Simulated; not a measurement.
# Match the bands to the compounds

SiSe₂ and SnSe₂ in single layers of one structure, both from a PBE calculation by the program. They differ in one element alone, Si and Sn, which stand in one column of the periodic table. Each panel has its zero at its own valence-band top.

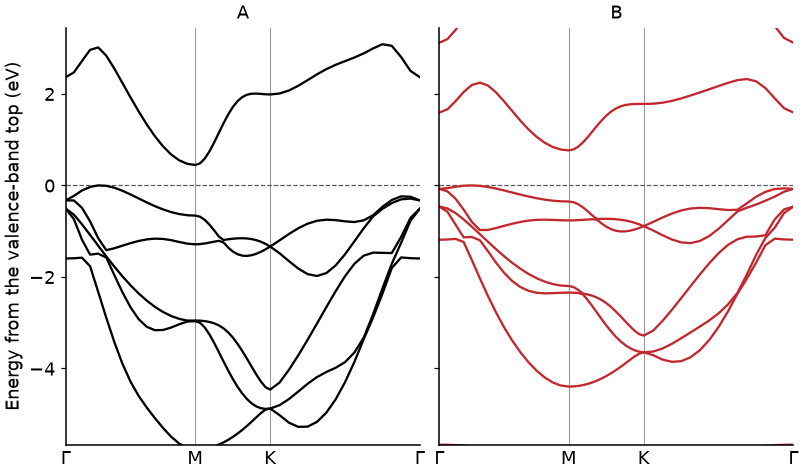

**Which panel shows which compound? The gap rises down the column in these runs.**

A is SiSe₂ and B is SnSe₂.

```
compound  a (Å)  gap on the path (eV)      kind                                     valence top  conduction bottom
   SiSe₂   3.47                  0.45  indirect  between Γ and M (about 25 % of the way from Γ)                  M
   SnSe₂   3.83                  0.77  indirect  between Γ and M (about 25 % of the way from Γ)                  M
```

Both gaps are indirect on this path. Spin–orbit coupling is left out, which matters most for the heaviest of them.

What the underlying runs cost (SCF, bands and DOS, PBE-D3(BJ), 3 atoms, cutoff 420 eV), on shared hosts:

| formula | k-mesh | hardware | wall time |
| --- | --- | --- | --- |
| SiSe2 | 18×18×1 | 2 threads of Arm Neoverse V1 | 25 s |
| SnSe2 | 12×12×1 | 2 threads of Intel Xeon at 2.70GHz | 16 s |
